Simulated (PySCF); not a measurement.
```xyz
6
charge 0, multiplicity 1
Au   -0.0038    0.0081   -0.0004
H     0.2282    0.3274    1.5819
H    -0.3330   -0.1052   -1.5937
H     0.8247   -1.5437    0.4869
H    -0.6594    1.3988   -0.0740
H     0.6825   -1.6533   -0.3177
```

Computed geometry: PBE0/def2-TZVP with core potentials optimisation.

Work out the structure from the coordinates.

It has 6 atoms: 1 gold and 5 hydrogen (AuH5). The point group is C2v. All atoms lie on one plane.

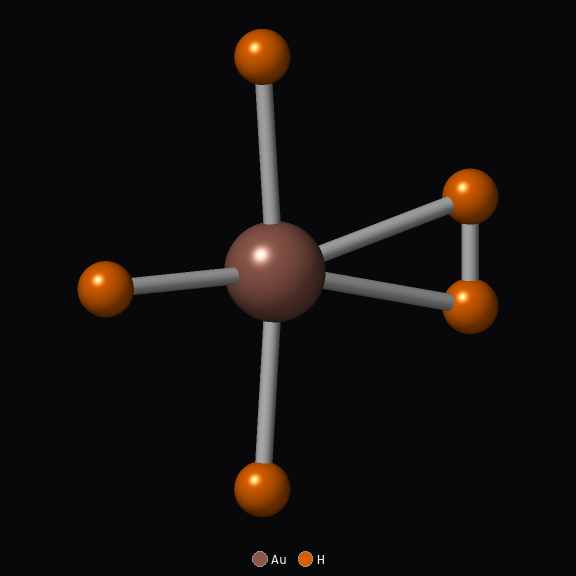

The search tried a few shapes and spins; others may lie lower.

The calculation behind this (6 atoms in its input) took 27 s of wall time on 4 threads (processor not recorded).
